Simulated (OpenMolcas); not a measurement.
**N2H3 (hydrazinyl radical): a chain of runs**

Aim: a single-point energy (UHF/STO-3G), then the energy (CASSCF(3,3)/STO-3G), then the energy (CASPT2(3,3)/STO-3G), then a single-point energy (SC-NEVPT2(3,3)/STO-3G), then the energy (MRCI(3,3)/STO-3G) of N2H3 (hydrazinyl radical). 

Program for the calculation: OpenMolcas 26.06.

2 further runs of the same task are left out: 2 set aside as unsound or not needed.

## Step 1: The system as given

The species is N2H3 (5 atoms), meant as a doublet with charge 0. SMILES: `[NH]N`. The N2–H4 distance was set to 1.763 Å, away from the relaxed value. At this shape a bond of the SMILES string is far longer than usual.

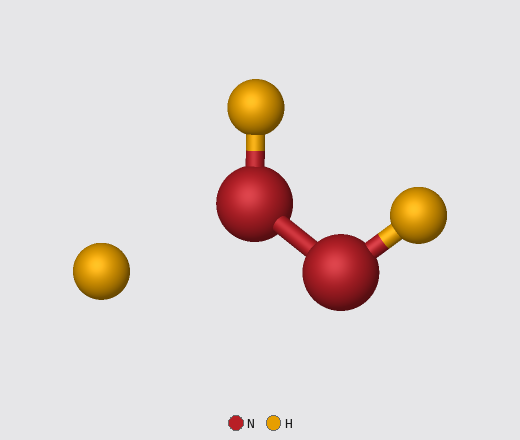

Viewed from a chosen angle; nitrogen red, hydrogen amber.

## Step 2: A single-point energy at UHF/STO-3G (run 1)

File geom.xyz:

```xyz
5

N      0.489142    -1.085577     0.657732
N      0.548082    -0.031917    -0.164758
H      1.436582    -1.218977     1.014962
H     -1.030950     0.592300    -0.640030
H      1.264102     0.674053    -0.053138
```

File step1.input:

```
* H3N2 Hartree-Fock
>>> EXPORT MOLCAS_PRINT=2

&GATEWAY
 BASLIB=$CurrDir
 COORD=geom.xyz
 BASIS=STO-3G
 GROUP=NoSym

&SEWARD

&SCF
 UHF
 SPIN=2
 SCRAMBLE=0.25
 PRORBITALS=1 1
```

The basis set STO-3G is read from a file made from the Basis Set Exchange's data (not shown).

Started as:

```bash
$ export MOLCAS_MEM=1860
$ pymolcas step1.input > step1.log
```

What it wrote:

```text
--- Start Module: gateway ---
[...]
--- Stop Module: gateway /rc=_RC_ALL_IS_WELL_ ---
--- Start Module: seward ---
[...]
      Basis functions           13
--- Stop Module: seward /rc=_RC_ALL_IS_WELL_ ---
--- Start Module: scf ---
[...]
       Convergence after  31 Iterations
[...]
::    Total SCF energy                               -108.9857757238
[...]
      Total spin, S                                     0.8069244819
[...]
      Total electronic charge=   17.000000
      Total            charge=   -0.000000
[...]
      Dipole Moment (debye):
      Origin of the operator (angstrom)=    0.5223   -0.5028    0.2329
                   X=  1.6853E+00               Y=  1.5964E+00               Z=  3.7892E-01           Total=  2.3521E+00
      Quadrupole Moment (debye*angstrom):
[...]
--- Stop Module: scf /rc=_RC_ALL_IS_WELL_ ---
[...]
```

It took 2.1 s on 1 thread of Arm Neoverse V1, shared host; peak memory 0.37 GiB.

## Step 3: A single-point energy at CASSCF(3,3)/STO-3G (run 2)

geom.xyz is that of step 2.

File step2.input:

```
* H3N2 CASSCF
&GATEWAY
BasLib = $CurrDir
Coord = geom.xyz
Basis = STO-3G
Group = NoSym
&SEWARD
&RASSCF
FileOrb = $CurrDir/step1.UnaOrb
Spin = 2
Nactel = 3 0 0
Inactive = 7
Ras2 = 3
OrbListing = Nothing
OrbAppear = Compact
```

The basis set STO-3G is read from a file made from the Basis Set Exchange's data (not shown).

Started as:

```bash
$ export MOLCAS_MEM=1860
$ pymolcas step2.input > step2.log
```

What it wrote:

```text
--- Start Module: gateway ---
[...]
--- Stop Module: gateway /rc=_RC_ALL_IS_WELL_ ---
--- Start Module: seward ---
[...]
      Basis functions           13
--- Stop Module: seward /rc=_RC_ALL_IS_WELL_ ---
--- Start Module: rasscf ---
[...]
      Number of active orbitals                  3
[...]
      Spin quantum number                      0.5
[...]
      Active orbitals                            3
[...]
      Number of CSFs                             8
[...]
      Number of root(s) required                 1
[...]
      Convergence after 24 iterations
[...]
      printout of CI-coefficients larger than  0.05 for root  1
      energy=    -109.034528
      conf/sym  111     Coeff  Weight
             2  u20   0.06227 0.00388
             3  20u  -0.94333 0.88987
             5  02u   0.31601 0.09986
             6  uud   0.05142 0.00264
             8  0u2   0.05294 0.00280
      Natural orbitals and occupation numbers for root  1
      sym 1:   1.787615   0.213344   0.999042
      ************************************************************************************************************************
      *                                                    Final results                                                     *
[...]
::    RASSCF root number  1 Total energy:   -109.03452801
[...]
      Total electronic charge=   17.000000
      Total            charge=   -0.000000
[...]
      Dipole Moment (debye):
      Origin of the operator (angstrom)=    0.5223   -0.5028    0.2329
                   X=  2.9873E+00               Y=  7.0808E-01               Z=  1.0560E+00           Total=  3.2466E+00
      Quadrupole Moment (debye*angstrom):
[...]
--- Stop Module: rasscf /rc=_RC_ALL_IS_WELL_ ---
[...]
```

Wall time 2.1 s (1 thread of Arm Neoverse V1, shared host); peak memory 0.37 GiB.

## Step 4: A single-point energy at CASPT2(3,3)/STO-3G (run 3)

geom.xyz is that of step 3.

File step3.inp:

```
* H3N2 CASPT2
&GATEWAY
BasLib=$CurrDir
Coord=geom.xyz
Basis=STO-3G
Group=NoSym
&SEWARD
&RASSCF
FileOrb=$CurrDir/step2.RasOrb
Spin=2
Nactel=3 0 0
Inactive=7
Ras2=3
OrbListing=Nothing
OrbAppear=Compact
&CASPT2
Imaginary=0.1
Frozen=2
```

The basis set STO-3G is read from a file made from the Basis Set Exchange's data (not shown).

Started as:

```bash
$ export MOLCAS_MEM=1860
$ pymolcas step3.inp > step3.log
```

What it wrote:

```text
--- Start Module: gateway ---
[...]
--- Stop Module: gateway /rc=_RC_ALL_IS_WELL_ ---
[...]
      Basis functions           13
[...]
--- Start Module: rasscf ---
[...]
      Number of active orbitals                  3
[...]
      Spin quantum number                      0.5
[...]
      Active orbitals                            3
[...]
      Number of CSFs                             8
[...]
      Number of root(s) required                 1
[...]
      Convergence after  4 iterations
[...]
      printout of CI-coefficients larger than  0.05 for root  1
      energy=    -109.034528
      conf/sym  111     Coeff  Weight
             2  u20   0.06227 0.00388
             3  20u  -0.94333 0.88987
             5  02u   0.31601 0.09986
             6  uud   0.05142 0.00264
             8  0u2   0.05294 0.00280
      Natural orbitals and occupation numbers for root  1
      sym 1:   1.787615   0.213344   0.999041
      ************************************************************************************************************************
      *                                                    Final results                                                     *
[...]
::    RASSCF root number  1 Total energy:   -109.03452801
[...]
      Total electronic charge=   17.000000
      Total            charge=   -0.000000
[...]
      Dipole Moment (debye):
      Origin of the operator (angstrom)=    0.5223   -0.5028    0.2329
                   X=  2.9873E+00               Y=  7.0810E-01               Z=  1.0560E+00           Total=  3.2466E+00
      Quadrupole Moment (debye*angstrom):
[...]
--- Stop Module: rasscf /rc=_RC_ALL_IS_WELL_ ---
--- Start Module: caspt2 ---
[...]
 ###    WARNING: User changed nr of frozen orbitals.                         ###
 ###############################################################################
[...]
      E2 (Variational):          -0.0783156599
      Total energy:            -109.1128436747
[...]
      Reference weight:           0.96662
[...]
::    CASPT2 Root  1     Total energy:   -109.11284367
[...]
--- Stop Module: caspt2 /rc=_RC_ALL_IS_WELL_ ---
[...]
```

It took 1.9 s on 1 thread of Arm Neoverse V1, shared host; peak memory 0.37 GiB.

## Step 5: A single-point energy at SC-NEVPT2(3,3)/STO-3G (run 4)

geom.xyz is that of step 4.

File step4.input:

```
&gateway
  baslib = $CurrDir
  coord = geom.xyz
  basis = STO-3G
  group = NoSym

&seward

&rasscf
  fileorb = $CurrDir/step2.RasOrb
  spin = 2
  nactel = 3 0 0
  inactive = 7
  ras2 = 3
  orblisting = Nothing
  orbappear = Compact

&caspt2
  sc-nevpt2
  frozen = 2
```

The basis set STO-3G is read from a file made from the Basis Set Exchange's data (not shown).

Started as:

```bash
$ export MOLCAS_MEM=1860
$ pymolcas step4.input > step4.log
```

What it wrote:

```text
--- Start Module: gateway ---
[...]
--- Stop Module: gateway /rc=_RC_ALL_IS_WELL_ ---
[...]
      Basis functions           13
[...]
--- Start Module: rasscf ---
[...]
      Number of active orbitals                  3
[...]
      Spin quantum number                      0.5
[...]
      Active orbitals                            3
[...]
      Number of CSFs                             8
[...]
      Number of root(s) required                 1
[...]
      Convergence after  4 iterations
[...]
      printout of CI-coefficients larger than  0.05 for root  1
      energy=    -109.034528
      conf/sym  111     Coeff  Weight
             2  u20   0.06227 0.00388
             3  20u  -0.94333 0.88987
             5  02u   0.31601 0.09986
             6  uud   0.05142 0.00264
             8  0u2   0.05294 0.00280
      Natural orbitals and occupation numbers for root  1
      sym 1:   1.787615   0.213344   0.999041
      ************************************************************************************************************************
      *                                                    Final results                                                     *
[...]
::    RASSCF root number  1 Total energy:   -109.03452801
[...]
      Total electronic charge=   17.000000
      Total            charge=   -0.000000
[...]
      Dipole Moment (debye):
      Origin of the operator (angstrom)=    0.5223   -0.5028    0.2329
                   X=  2.9873E+00               Y=  7.0810E-01               Z=  1.0560E+00           Total=  3.2466E+00
      Quadrupole Moment (debye*angstrom):
[...]
--- Stop Module: rasscf /rc=_RC_ALL_IS_WELL_ ---
--- Start Module: caspt2 ---
[...]
 ###    WARNING: User changed nr of frozen orbitals.                         ###
 ###############################################################################
[...]
      E2 (Variational):          -0.0781062472
[...]
      E2 (Variational):          -0.0778541164
      Total energy:            -109.1123821312
[...]
      Reference weight:           0.96732
[...]
::    SC-NEVPT2 Root  1     Total energy:   -109.11238213
[...]
--- Stop Module: caspt2 /rc=_RC_ALL_IS_WELL_ ---
[...]
```

Run time: 1.7 s. Hardware: 1 thread of Arm Neoverse V1, shared host; peak memory 0.37 GiB.

## Step 6: A single-point energy at MRCI(3,3)/STO-3G (run 5)

geom.xyz is that of step 5.

File step5.inp:

```
&GATEWAY
BasLib = $CurrDir
Coord = geom.xyz
Basis = STO-3G
Group = NoSym
&SEWARD
&RASSCF
FileOrb = $CurrDir/step2.RasOrb
Spin = 2
Nactel = 3 0 0
Inactive = 7
Ras2 = 3
OrbListing = Nothing
OrbAppear = Compact
&MOTRA
LumOrb
Frozen = 2
&GUGA
Electrons = 13
Spin = 2
Inactive = 5
Active = 3
CIAll = 1
&MRCI
SDCI
```

The basis set STO-3G is read from a file made from the Basis Set Exchange's data (not shown).

Started as:

```bash
$ export MOLCAS_MEM=1860
$ pymolcas step5.inp > step5.log
```

What it wrote:

```text
--- Start Module: gateway ---
[...]
--- Stop Module: gateway /rc=_RC_ALL_IS_WELL_ ---
[...]
      Basis functions           13
[...]
      Number of active orbitals                  3
[...]
      Spin quantum number                      0.5
[...]
      Active orbitals                            3
[...]
      Number of CSFs                             8
[...]
      Number of root(s) required                 1
[...]
      Convergence after  4 iterations
[...]
      printout of CI-coefficients larger than  0.05 for root  1
      energy=    -109.034528
      conf/sym  111     Coeff  Weight
             2  u20   0.06227 0.00388
             3  20u  -0.94333 0.88987
             5  02u   0.31601 0.09986
             6  uud   0.05142 0.00264
             8  0u2   0.05294 0.00280
      Natural orbitals and occupation numbers for root  1
      sym 1:   1.787615   0.213344   0.999041
      ************************************************************************************************************************
      *                                                    Final results                                                     *
[...]
::    RASSCF root number  1 Total energy:   -109.03452801
[...]
      Dipole Moment (debye):
      Origin of the operator (angstrom)=    0.5223   -0.5028    0.2329
                   X=  2.9873E+00               Y=  7.0810E-01               Z=  1.0560E+00           Total=  3.2466E+00
      Quadrupole Moment (debye*angstrom):
[...]
      *** WARNING: Default frozen orbitals is overwritten by user input.
      *** Default values:   2
[...]
--- Start Module: guga ---
[...]
--- Stop Module: guga /rc=_RC_ALL_IS_WELL_ ---
--- Start Module: mrci ---
[...]
       (But an ACPF correction will be computed)
       USE THE DEFAULT ACPF G-VALUE GFAC=  0.15384615384615385
[...]
                      CI ENERGY:  -109.13678221
[...]
                ACPF CORRECTION:    -0.00750020
[...]
      Total electronic charge=   17.000000
      Total            charge=   -0.000000
[...]
     ACPF CORRECTION:     -0.00750020
[...]
  CI State   1     Total energy:   -109.13678221     QDav:     -0.00898367     QACPF:     -0.00750020
[...]
--- Stop Module: mrci /rc=_RC_ALL_IS_WELL_ ---
[...]
```

Wall time 2 s (1 thread of Arm Neoverse V1, shared host); peak memory 0.37 GiB.

## Step 7: Outcome

| quantity | value |
| --- | --- |
| run 1, UHF/STO-3G: total energy | -108.98578 Eh |
| run 1, UHF/STO-3G: dipole moment | 2.35 D |
| run 1, UHF/STO-3G: HOMO energy (highest over α and β) | -8.02 eV |
| run 1, UHF/STO-3G: LUMO energy (lowest over α and β) | 6.37 eV |
| run 1, UHF/STO-3G: ⟨S²⟩ | 1.458 |
| run 2, CASSCF(3,3)/STO-3G: total energy | -109.03453 Eh |
| run 2, CASSCF(3,3)/STO-3G: dipole moment (CASSCF density) | 3.25 D |
| run 3, CASPT2(3,3)/STO-3G: total energy | -109.11284 Eh |
| run 3, CASPT2(3,3)/STO-3G: dipole moment (CASSCF density) | 3.25 D |
| run 4, SC-NEVPT2(3,3)/STO-3G: total energy | -109.11238 Eh |
| run 4, SC-NEVPT2(3,3)/STO-3G: dipole moment (CASSCF density) | 3.25 D |
| run 5, MRCI(3,3)/STO-3G: total energy | -109.13678 Eh |
| run 5, MRCI(3,3)/STO-3G: dipole moment (CASSCF density) | 3.25 D |

⟨S²⟩ (run 1, UHF/STO-3G) is 1.46 where a pure doublet has 0.75: the reference is spin-contaminated. The run (run 1, UHF/STO-3G) may have ended on a state above the lowest. Mulliken charges (run 1, UHF/STO-3G) run from -0.20 on N2 to +0.19 on H5. Mulliken charges (run 5, MRCI(3,3)/STO-3G) of the CASSCF density run from -0.15 on N2 to +0.17 on H5; they depend strongly on the basis.
